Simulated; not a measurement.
# Scatterers in a linear Os chain

Which defect blocks the current most, and in which spin?

Program: an electronic-structure code. Level of theory: DFT PBE, plane waves, PAW; relaxation of a chain's period, in the first sound run; inputs show where later runs differ. Results are calculated unless marked as measured.

## (1) The starting structure

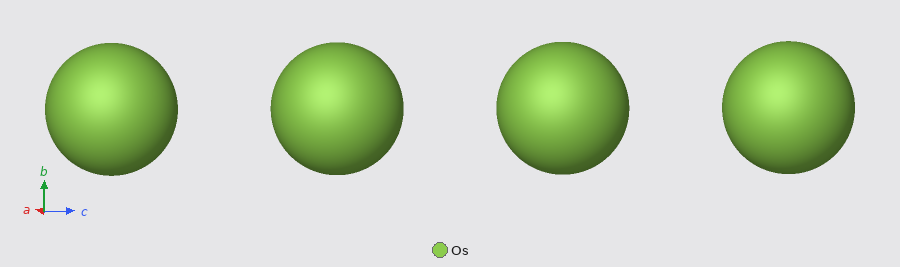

The starting structure, seen from the side, with the c axis across the page (osmium green). 1×1×3 cells are drawn. Some periodic images of atoms are drawn too.

The cell holds 1 atom: 1 Os. Its edges and angles: a = 7.500 Å, b = 7.500 Å, c = 2.678 Å, α = 90.0°, β = 90.0°, γ = 90.0°. Vacuum lies along a and b. The structure's axis is c.

## (2) The relaxed wire

Band widths follow the bond lengths, so the chain is relaxed first. The atoms and the third cell vector are free; the box across stays fixed as vacuum. Moments are seeded so that a magnetic state can form if it lies lower. A Fermi-Dirac smearing is set since the result may be a metal. The pressure printed is a third of the stress's trace over the whole box, vacuum included; only the stress along the axis is relaxed.

File input.yaml:

```yaml
crystal:
  lattice:
    - [7.5, 0.0, 0.0]
    - [0.0, 7.5, 0.0]
    - [0.0, 0.0, 2.6784]
  atoms:
    - { symbol: Os, position: [0.5, 0.5, 0.0], spin: 1.5 }
magnetization:
  spin_polarized: true
kpoints:
  mp_grid: { grid: [1, 1, 30] }
scf:
  occupations: { method: fermi_dirac, width: 0.05 }
hamiltonian:
  xc: pbe
relax:
  cell: { fix: [a, b, alpha, beta, gamma] }
  max_steps: 60
```

Run with:

```console
dft run input.yaml --threads 4 --pin off --max-ram 8192MiB --backend cpu --events-out ev --progress --plain --runs-dir out
```

Numbers of over 12 decimals in the logs are rounded to 6 here.

The program printed:

```text
Engine: dft, x86_64-unknown-linux-gnu
Pseudopotentials: kind: paw
Pseudopotential: Os, paw, valence charge 16, recommended cutoff 420 eV (normal), Os.paw
Functional definition: PBE
  parameter kappa = 0.804
  parameter beta = 0.066725
  exchange = pbe_x(kappa = kappa, mu = beta*pi^2/3)
  correlation = pbe_c(beta = beta)
Crystal: 1 atoms, lattice volume = 150.660 Å³
Basis set: ecut = 420 eV, 3009 PW (Γ), exchange–correlation on 108×108×36 points (8 copies of the dense FFT grid, shifted against one another)
Bands: 13, of which v1, the nominal top of the filled ones, is band 8 counted from 1 (7 counted from 0)
Symmetry: 16 space group operations
Space group: P4/mmm (ITA 123), of the structure as read, at distance tolerance 5.3e-5 Å
Magnetic group: BNS 123.339 (UNI 999), of the structure as read, at distance tolerance 5.3e-5 Å
k-points: 16 of 30
Non-local potential: Os, projectors of the file, l = 0: 3, l = 1: 2, l = 2: 2, l = 3: 1
PAW form: soft (Blöchl's): semilocal exchange-correlation on the pseudo side does not see the compensation charge
PAW one-centre angular grid: Os, 590 points (default); XC on 64 Gauss nodes
Initial density: superposition of atomic densities (neutral atoms: chi_scale 0, normalization atom)
Starting moments: Σ|m| = 1.5 μB on 1 of 1 site
Initial wavefunctions: pseudopotential atomic-orbital guess
Functional: x = pbe(κ = 0.804, μ = 0.219515), c = pbe(β = 0.066725)
iter 1 solved again at ethr=9.52e-4 eV; its pass at ethr=3.10e-3 eV (dr2=1.52e-1 eV) is discarded
SCF iter   1: F=—  HF=-11378.372534 eV  |F-HF|=—  |Δ(HF+E_count)|=         —  Δρ=1.26e-2 (↑1.26e-2 ↓1.26e-2)  dr2=1.55e-1  dr2_m=1.95e-1  M=1.804 μB ∫|m|=1.805 μB  β_m=0.30  ethr=9.52e-4  ⟨swp⟩=1.0  Hψ=2948  notcnv=0
Mixer restart at iter 1: flushing history
preconditioner: auto → LDOS  [metal: Δε(μ)=0.020 eV  Ē_g=5.087 eV  σ=0.050 eV  W_gap=0.10  n_scr=20 (ndim 8)  ℏωp=8.6 eV  f_vac=0.656  D(μ)=3.67/eV (n_scr^D=20)]
spin=Collinear: LDOS preconditioning applied to the charge; magnetization (m = ρ↑ − ρ↓) channel mixes plain (no charge-response kernel on spin).
SCF iter   2: F=—  HF=-11378.656697 eV  |F-HF|=—  |Δ(HF+E_count)|=         —  Δρ=1.73e-2 (↑1.28e-2 ↓1.73e-2)  dr2=9.83e-2  dr2_m=2.98e-1  M=2.476 μB ∫|m|=2.478 μB  β_m=1.00  ethr=9.52e-4  ⟨swp⟩=2.1  Hψ=532  notcnv=0
Mixer restart at iter 2: flushing history
SCF iter   3: F=—  HF=-11378.719938 eV  |F-HF|=—  |Δ(HF+E_count)|=   6.32e-2  Δρ=2.18e-3 (↑2.05e-3 ↓2.18e-3)  dr2=1.80e-2  dr2_m=2.17e-3  M=2.495 μB ∫|m|=2.499 μB  β_m=0.30  ethr=3.13e-4  ⟨swp⟩=3.1  Hψ=1038  notcnv=0
SCF iter   4: F=—  HF=-11378.724158 eV  |F-HF|=—  |Δ(HF+E_count)|=   4.22e-3  Δρ=1.74e-3 (↑1.31e-3 ↓1.74e-3)  dr2=8.83e-3  dr2_m=1.32e-3  M=2.525 μB ∫|m|=2.529 μB  β_m=0.55  ethr=1.13e-4  ⟨swp⟩=2.0  Hψ=593  notcnv=0
SCF iter   5: F=—  HF=-11378.732137 eV  |F-HF|=—  |Δ(HF+E_count)|=   7.98e-3  Δρ=1.40e-3 (↑7.99e-4 ↓1.40e-3)  dr2=1.94e-3  dr2_m=1.08e-3  M=2.591 μB ∫|m|=2.594 μB  β_m=0.74  ethr=5.52e-5  ⟨swp⟩=2.2  Hψ=697  notcnv=0  defer=2
SCF iter   6: F=—  HF=-11378.735812 eV  |F-HF|=—  |Δ(HF+E_count)|=   3.67e-3  Δρ=8.50e-4 (↑2.37e-4 ↓8.50e-4)  dr2=2.96e-4  dr2_m=3.33e-4  M=2.639 μB ∫|m|=2.643 μB  β_m=0.89  ethr=1.21e-5  ⟨swp⟩=2.0  Hψ=800  notcnv=0  defer=3
SCF iter   7: F=—  HF=-11378.736778 eV  |F-HF|=—  |Δ(HF+E_count)|=   9.66e-4  Δρ=4.87e-4 (↑8.41e-5 ↓4.87e-4)  dr2=1.20e-4  dr2_m=9.66e-5  M=2.644 μB ∫|m|=2.648 μB  β_m=0.94  ethr=1.85e-6  ⟨swp⟩=2.0  Hψ=813  notcnv=0  defer=3
SCF iter   8: F=—  HF=-11378.737088 eV  |F-HF|=—  |Δ(HF+E_count)|=   3.10e-4  Δρ=1.22e-4 (↑1.22e-4 ↓1.21e-4)  dr2=3.58e-5  dr2_m=1.07e-5  M=2.641 μB ∫|m|=2.645 μB  β_m=0.95  ethr=7.51e-7  ⟨swp⟩=2.0  Hψ=752  notcnv=0  defer=3
SCF iter   9: F=—  HF=-11378.737081 eV  |F-HF|=—  |Δ(HF+E_count)|=   6.82e-6  Δρ=5.22e-5 (↑3.02e-5 ↓5.22e-5)  dr2=3.26e-6  dr2_m=1.49e-6  M=2.640 μB ∫|m|=2.644 μB  β_m=0.97  ethr=2.24e-7  ⟨swp⟩=2.0  Hψ=695  notcnv=0  defer=3
SCF iter  10: F=—  HF=-11378.737080 eV  |F-HF|=—  |Δ(HF+E_count)|=   4.04e-7  Δρ=4.33e-5 (↑1.20e-5 ↓4.33e-5)  dr2=8.16e-7  dr2_m=7.61e-7  M=2.640 μB ∫|m|=2.644 μB  β_m=0.99  ethr=2.04e-8  ⟨swp⟩=2.1  Hψ=682  notcnv=0  defer=3
SCF iter  11: F=—  HF=-11378.737082 eV  |F-HF|=—  |Δ(HF+E_count)|=   1.38e-6  Δρ=1.13e-5 (↑2.28e-6 ↓1.13e-5)  dr2=5.40e-8  dr2_m=4.32e-8  M=2.640 μB ∫|m|=2.644 μB  β_m=0.87  ethr=5.10e-9  ⟨swp⟩=2.0  Hψ=700  notcnv=0  defer=3
SCF iter  12: F=—  HF=-11378.737082 eV  |F-HF|=—  |Δ(HF+E_count)|=   1.53e-8  Δρ=7.26e-6 (↑8.15e-7 ↓7.26e-6)  dr2=2.12e-8  dr2_m=1.83e-8  M=2.640 μB ∫|m|=2.644 μB  β_m=0.93  ethr=3.38e-10  ⟨swp⟩=2.0  Hψ=1358  notcnv=0
SCF iter  13: F=-11378.737082 eV  HF=-11378.737082 eV  |F-HF|=8.75e-10  |Δ(HF+E_count)|=   5.60e-8  Δρ=1.37e-6 (↑7.71e-8 ↓1.37e-6)  dr2=7.76e-10  dr2_m=6.31e-10  M=2.640 μB ∫|m|=2.644 μB  ethr=1.33e-10  ⟨swp⟩=3.7  Hψ=1089  notcnv=0
SCF 1 converged in 13 iterations: F = -11378.737082 eV  dr2 = 7.76e-10
  greatest PAW one-centre occupation: 1.000 electrons in one spin orbital (limit 2), on the Os atom at site 0 (counted from 0), in its partial waves of l = 0
relax step   1: F+E_penalty+E_count = -11378.73708192 eV  Δ(F+E_penalty+E_count) = +0.000e0 eV  max|allowed force component| = 0.000e0 eV/Å  Δτ_max = 0.0000 Å  P = -2.752 GPa  Ω = 150.660 Å³  fix = [a, b, alpha, beta, gamma]  reactions: a -0.156, b -0.156 GPa  (13 SCF iters, dr2 threshold 1.00e-7 eV, accepted)
Crystal: 1 atoms, lattice volume = 143.315 Å³
Basis set: ecut = 420 eV, 2817 PW (Γ), exchange–correlation on 108×108×36 points (8 copies of the dense FFT grid, shifted against one another)
Initial density: handed on by an earlier stage of this run
Starting moments: Σ|m| = 1.5 μB on 1 of 1 site; this step starts from the density that it was given
Initial wavefunctions: those handed on with the density
iter 1 solved again at ethr=3.37e-5 eV; its pass at ethr=3.10e-3 eV (dr2=5.39e-3 eV) is discarded
SCF iter   1: F=—  HF=-11379.103122 eV  |F-HF|=—  |Δ(HF+E_count)|=         —  Δρ=4.92e-3 (↑4.92e-3 ↓3.79e-3)  dr2=5.44e-3  dr2_m=2.20e-2  M=2.328 μB ∫|m|=2.332 μB  β_m=0.30  ethr=3.37e-5  ⟨swp⟩=1.2  Hψ=3027  notcnv=0
preconditioner: auto → LDOS  [metal: Δε(μ)=0.011 eV  Ē_g=5.666 eV  σ=0.050 eV  W_gap=0.05  n_scr=20 (ndim 8)  ℏωp=8.8 eV  f_vac=0.670  D(μ)=2.27/eV (n_scr^D=12)]
spin=Collinear: LDOS preconditioning applied to the charge; magnetization (m = ρ↑ − ρ↓) channel mixes plain (no charge-response kernel on spin).
[...]
relax step   4: F+E_penalty+E_count = -11379.57638001 eV  Δ(F+E_penalty+E_count) = -1.764e-1 eV  max|allowed force component| = 0.000e0 eV/Å  Δτ_max = 0.0000 Å  P = -0.511 GPa  Ω = 128.626 Å³  energy of the carried Pulay correction = +7.494e-4 eV  fix = [a, b, alpha, beta, gamma]  reactions: a -0.150, b -0.150 GPa  (9 SCF iters, dr2 threshold 1.00e-7 eV, accepted)
[...]
relax step   5: F+E_penalty+E_count = -11379.59964556 eV  Δ(F+E_penalty+E_count) = -2.327e-2 eV  max|allowed force component| = 0.000e0 eV/Å  Δτ_max = 0.0000 Å  P = -0.353 GPa  Ω = 126.726 Å³  energy of the carried Pulay correction = +8.208e-4 eV  fix = [a, b, alpha, beta, gamma]  reactions: a -0.145, b -0.145 GPa  (16 SCF iters, dr2 threshold 1.00e-7 eV, accepted)
[...]
relax step   6: F+E_penalty+E_count = -11379.56734248 eV  Δ(F+E_penalty+E_count) = +3.230e-2 eV  max|allowed force component| = 0.000e0 eV/Å  Δτ_max = 0.0000 Å  P = +1.334 GPa  Ω = 123.556 Å³  energy of the carried Pulay correction = +9.425e-4 eV  fix = [a, b, alpha, beta, gamma]  (9 SCF iters, dr2 threshold 1.00e-7 eV, rejected (line search))
[...]
relax step   7: F+E_penalty+E_count = -11379.60096735 eV  Δ(F+E_penalty+E_count) = -1.322e-3 eV  max|allowed force component| = 0.000e0 eV/Å  Δτ_max = 0.0000 Å  P = -0.127 GPa  Ω = 126.244 Å³  energy of the carried Pulay correction = +8.391e-4 eV  fix = [a, b, alpha, beta, gamma]  reactions: a -0.145, b -0.145 GPa  (12 SCF iters, accepted)
[...]
relax step   8: F+E_penalty+E_count = -11379.60098779 eV  Δ(F+E_penalty+E_count) = -2.044e-5 eV  max|allowed force component| = 0.000e0 eV/Å  Δτ_max = 0.0000 Å  P = -0.096 GPa  Ω = 126.179 Å³  energy of the carried Pulay correction = +8.415e-4 eV  fix = [a, b, alpha, beta, gamma]  reactions: a -0.145, b -0.145 GPa  (7 SCF iters, dr2 threshold 2.08e-8 eV, accepted)
Basis set: ecut = 420 eV, 2463 PW (Γ), exchange–correlation on 108×108×30 points (8 copies of the dense FFT grid, shifted against one another)
Initial wavefunctions: pseudopotential atomic-orbital guess (no wavefunctions were taken with the density)
iter 1 solved again at ethr=8.25e-8 eV; its pass at ethr=3.10e-3 eV (dr2=1.32e-5 eV) is discarded
SCF iter   1: F=—  HF=-11379.599815 eV  |F-HF|=—  |Δ(HF+E_count)|=         —  Δρ=9.45e-5 (↑9.45e-5 ↓9.45e-5)  dr2=7.45e-6  dr2_m=1.13e-12  M=0.000 μB ∫|m|=0.000 μB  β_m=0.65  ethr=8.25e-8  ⟨swp⟩=3.8  Hψ=3688  notcnv=0
preconditioner: auto → Resta (q_TF=auto, 1.934 Å⁻¹)  ε∞=2.9  [insulator: Δε(μ)=0.148 eV  Ē_g=6.764 eV  σ=0.050 eV  W_gap=0.63  n_scr=20 (ndim 8)  ℏωp=9.3 eV  f_vac=0.674  D(μ)=2.40/eV (n_scr^D=12)  ε∞_Penn≈2.9  vacuum switching on, ρ_ref=3.3e-3 e/Å³]
spin=Collinear: Resta preconditioning applied to the charge; magnetization (m = ρ↑ − ρ↓) channel mixes plain (no charge-response kernel on spin).
SCF iter   2: F=—  HF=-11379.599820 eV  |F-HF|=—  |Δ(HF+E_count)|=   5.15e-6  Δρ=3.44e-5 (↑3.44e-5 ↓3.43e-5)  dr2=1.04e-6  dr2_m=2.01e-12  M=0.000 μB ∫|m|=0.000 μB  β_m=0.54  ethr=4.66e-8  ⟨swp⟩=2.7  Hψ=682  notcnv=0
SCF iter   3: F=—  HF=-11379.599822 eV  |F-HF|=—  |Δ(HF+E_count)|=   1.92e-6  Δρ=1.60e-5 (↑1.60e-5 ↓1.60e-5)  dr2=2.43e-7  dr2_m=1.79e-12  M=0.000 μB ∫|m|=0.000 μB  β_m=0.77  ethr=6.52e-9  ⟨swp⟩=2.3  Hψ=524  notcnv=0
SCF iter   4: F=—  HF=-11379.599823 eV  |F-HF|=—  |Δ(HF+E_count)|=   1.06e-6  Δρ=1.80e-6 (↑1.80e-6 ↓1.76e-6)  dr2=2.49e-8  dr2_m=5.79e-13  M=0.000 μB ∫|m|=0.000 μB  β_m=0.89  ethr=1.52e-9  ⟨swp⟩=2.0  Hψ=546  notcnv=0
SCF iter   5: F=—  HF=-11379.599823 eV  |F-HF|=—  |Δ(HF+E_count)|=   7.09e-8  Δρ=1.94e-7 (↑1.94e-7 ↓1.93e-7)  dr2=1.91e-10  dr2_m=1.63e-13  M=0.000 μB ∫|m|=0.000 μB  β_m=0.94  ethr=1.56e-10  ⟨swp⟩=2.9  Hψ=707  notcnv=0
SCF iter   6: F=—  HF=-11379.599823 eV  |F-HF|=—  |Δ(HF+E_count)|=   9.48e-9  Δρ=9.38e-8 (↑7.92e-8 ↓9.38e-8)  dr2=4.04e-11  dr2_m=1.15e-13  M=0.000 μB ∫|m|=0.000 μB  β_m=0.97  ethr=1.20e-12  ⟨swp⟩=2.1  Hψ=544  notcnv=0
SCF iter   7: F=—  HF=-11379.599823 eV  |F-HF|=—  |Δ(HF+E_count)|=  1.35e-10  Δρ=1.47e-8 (↑8.16e-9 ↓1.47e-8)  dr2=6.11e-13  dr2_m=4.06e-14  M=0.000 μB ∫|m|=0.000 μB  β_m=0.99  ethr=1.00e-12  ⟨swp⟩=2.3  Hψ=531  notcnv=0
SCF iter   8: F=-11379.599823 eV  HF=-11379.599823 eV  |F-HF|=7.28e-12  |Δ(HF+E_count)|=  3.64e-12  Δρ=3.21e-9 (↑3.21e-9 ↓1.47e-9)  dr2=8.92e-15  dr2_m=3.59e-15  M=0.000 μB ∫|m|=0.000 μB  ethr=1.00e-12  ⟨swp⟩=3.7  Hψ=1410  notcnv=0
the starting moments were not kept: the SCF closed with an absolute magnetisation of 5.0e-7 μB, where they sum to 1.5 μB in size (1 site). That is at most 0.1 of that sum. Measured as dr2_m measures the in/out step, that magnetisation stands 8.0e-14 eV from none, at or under the dr2_threshold of 1.0e-11 eV: it is no larger than a step whose dr2_m would equal this threshold.
SCF 9 converged in 8 iterations: F = -11379.599823 eV  dr2 = 8.92e-15
relax step   9: F+E_penalty+E_count = -11379.59982341 eV  Δ(F+E_penalty+E_count) = +1.164e-3 eV  max|allowed force component| = 0.000e0 eV/Å  Δτ_max = 0.0000 Å  P = -0.096 GPa  Ω = 126.179 Å³  fix = [a, b, alpha, beta, gamma]  reactions: a -0.144, b -0.144 GPa  stress off target by 1.25e-3 GPa on what of the cell is left free  SCF on the basis re-selected at this cell (its energy is not comparable with the rows above)  (8 SCF iters)
basis re-selected at this cell: Δ(F+E_penalty+E_count) = +1.164e-3 eV, ΔP = -0.001 GPa vs the last step (what re-selecting the basis moved, of the pressure what is left beyond the Pulay correction that the steps carried, after the strain that the cell walked since its last selection, with what the two solves' SCF thresholds leave and, on support functions, any second-order correction that the steps lacked; it is no measure of the basis error at this ecutwfc). The dense FFT grid was sized anew with the basis: this SCF ran on 54×54×15 points, the steps before it on 54×54×18, so part of this shift can come from that change (see relax.cell in the input reference). [rest of the remark cut]
SCF converged after 8 iterations
Magnetization: 0.0000 μB (8.0000 up, 8.0000 down)
Absolute magnetization: 0.0000 μB (∫|ρ↑−ρ↓|, with the PAW one-centre terms)
Spin contamination: 0.0000 ħ² per cell (⟨S²⟩ above its minimum at these occupations)
Per-site moments (μB) at R_I (Å): [(3.2139708096667355e-7, 0.925311)]
Free energy (F): -11379.599823 eV
Harris-Foulkes:  -11379.599823 eV  (|F-HF|=7.28e-12)
Internal energy: -11379.579400 eV  (E = F + TS)
E sigma→0 (E₀):  -11379.589612 eV
Entropy (-TS):   -0.020424 eV (-20.424 meV/atom)
Fermi energy:    -1.917093 eV
--- Per-component energies (eV) ---
  E_band       = -489.645845
  E_kinetic    = 561.054697
  E_local      = -4048.185796  (includes V_loc(G=0)·N_el)
  E_nonlocal   = 0.079251
  E_hartree    = 1742.766518
  E_xc         = -262.296664
  E_vxc        = -277.835237  (∫ρ·V_xc dr)
  E_paw        = -9012.357903  (= ΣΔE_a)
  E_vpaw       = -210.291730  (= ΣTr[D̂ρ^β])
  E_aug_tail   = -0.000070  (compensation charges beyond the density's cutoff)
  E_ewald      = -360.639432
  E_smearing   = -0.020424  (= −TS)
  E_closure    = 0.000000  (closes the sum)
  Σ components = -11379.599823   (vs F -11379.599823, Δ=0.00e0)
--- Forces (eV/Å), atoms counted from 1 ---
  atom   1  Os    -0.00000000    -0.00000000    -0.00000000
  max |Σ_I F_I| component: 7.57e-29 eV/Å
--- Stress (GPa, compression-positive) ---
       -0.143900       0.000000       0.000000
        0.000000      -0.143900       0.000000
        0.000000      -0.000000      -0.001249
  P = ⅓ Tr σ = -0.0963 GPa (-0.963 kbar)
--- Relaxed structure (8 steps of the walk, 7 accepted, 1 SCFs on fresh bases) ---
  F+E_penalty+E_count = -11379.59982341 eV   max|allowed force component| = 0.000e0 eV/Å   (the final SCF, on the basis selected at the relaxed cell)
  cell:  # Å, volume = 126.1787 Å³
    - [7.5, 0.0, 0.0]
    - [0.0, 7.5, 0.0]
    - [0.0, 0.0, 2.243177]
  atoms:
    - { symbol: Os, position: [0.5, 0.5, 0.0] }
```

Elapsed: 8 s, on 4 threads of Intel Xeon Platinum 8488C (Sapphire Rapids), shared host; peak memory 0.48 GiB; 28 s of CPU time.

Step by step:

```tsv
step	energy less that of the first step (eV)	largest force component (eV/Å)	pressure (GPa)	volume (Å³)
1	0.0000	0.0000	-2.75	150.66
2	-0.3618	0.0000	-2.48	143.32
3	-0.6629	0.0000	-2.10	135.97
4	-0.8393	0.0000	-0.51	128.63
5	-0.8626	0.0000	-0.35	126.73
6	-0.8303	0.0000	1.33	123.56
7	-0.8639	0.0000	-0.13	126.24
8	-0.8639	0.0000	-0.10	126.18
9*	-0.8627	0.0000	-0.10	126.18
```

Relaxation steps marked * repeat the geometry before them on a plane-wave basis chosen anew for their cell, so energy and pressure can jump there. Relaxation step 6 was tried and not accepted.

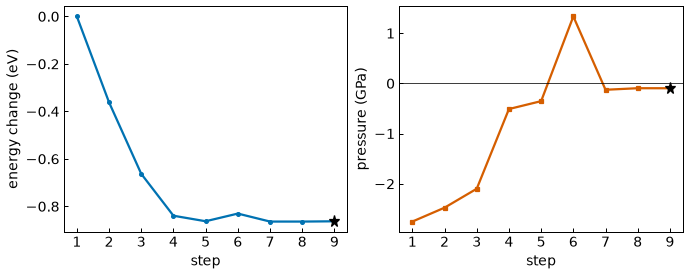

Energy and pressure along the relaxation. Stars mark steps on a basis chosen anew.

```tsv
cell as run	before	after	change
c (Å)	2.678	2.243	-16.2 %
```

Final coordinates:

```cif
data_structure
_symmetry_space_group_name_H-M 'P 1'
_symmetry_Int_Tables_number 1
_cell_length_a 7.5000
_cell_length_b 7.5000
_cell_length_c 2.2432
_cell_angle_alpha 90.000
_cell_angle_beta 90.000
_cell_angle_gamma 90.000
_cell_volume 126.18
loop_
_atom_site_label
_atom_site_type_symbol
_atom_site_fract_x
_atom_site_fract_y
_atom_site_fract_z
_atom_site_occupancy
Os1 Os 0.50000 0.50000 0.00000 1
```

Numbers from this step:

| Property | Result |
| --- | --- |
| energy at zero smearing | -11379.5896 eV |
| cell length along the wire | 2.243 Å |

The cell's length comes to 2.243 Å with no moment. That is -16 % against the start, more than a small adjustment.

The cell shrank by 16.2 % in its periodic edges.

(Continued in part 2 of 4.)

[Logs are printed without paths, hosts, clocks, repeated set-up lines and the standing remarks that a program may print on its own settings, such as how far it seeks lower states.]

[Hosts, paths, dates, database ids (printed as entryN), source tags and the programs' standing remarks are cut or masked in the printed files.]
